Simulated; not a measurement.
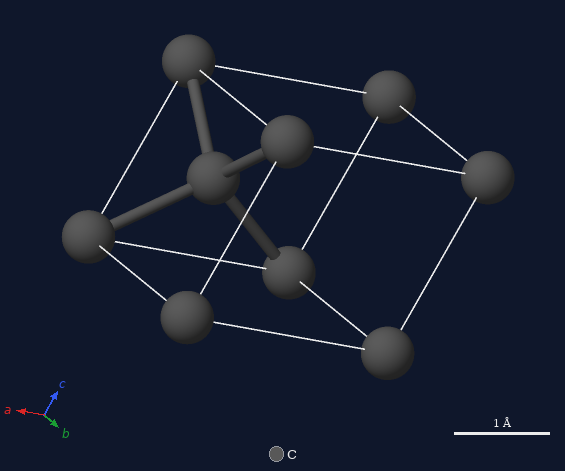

Drawn in the ball-and-stick manner and seen from a general direction. The wireframe shows the simulation cell.

This input was run:
```yaml
crystal:
  lattice:
    - [-1.2317797329, 1.2317775803, 1.7419506405]
    - [1.2317775803, -1.2317797329, 1.7419506405]
    - [1.2317797347, 1.2317797347, -1.7419545831]
  atoms:
    - { symbol: C, position: [1.058e-07, 0.9999998942, 1.0] }
    - { symbol: C, position: [0.7499998942, 0.2500001058, 0.5] }
hamiltonian:
  xc: lda
  pseudopotentials:
    kind: paw
    paw:
      C: "pseudopotentials/C.paw"
basis:
  ecutwfc: 420
  fft_grid_basis: typed
kpoints:
  mp_grid: { grid: [17, 17, 20], shift: [0, 0, 0] }
magnetization:
  spin_polarized: false
scf:
  occupations: { method: fermi_dirac, width: 0.1 }
  lower_state_search: "off"
output:
  stress: true
  write_density: true
  write_potential: true
  elf: true
  volumetric_format: npy
```

The numbers come from an electronic-structure code, DFT, LDA (PW92), plane waves (420 eV) with PAW, scalar-relativistic, using k-point mesh 17×17×20, Fermi-Dirac smearing of 0.1 eV, no spin polarisation.

Is it conducting or gapped at this level?

Answer. An insulator at this level, with a gap of 4.28 eV on the k-mesh (the true edges may lie between mesh points, so the gap can be somewhat smaller).

Would the cell expand or shrink if it could?

Answer. The computed pressure is 20.6 GPa (compressed: it would expand).

The structure comes from a structure type filled with this element by a generator (whether the element takes this form wasn't checked). Earlier steps of the study may have refined or changed the cell and positions. The program was used for an electronic-structure calculation on it.

At this level of theory the cell isn't at rest (compressed, at 21 GPa), so its distances can differ from those at equilibrium, the more so the softer the solid.

Time and hardware: the run behind this (2 atoms in its input) needed 5.1 s on 2 threads of Arm Neoverse V2. The host was shared, so the time is rough. The program was a development build.
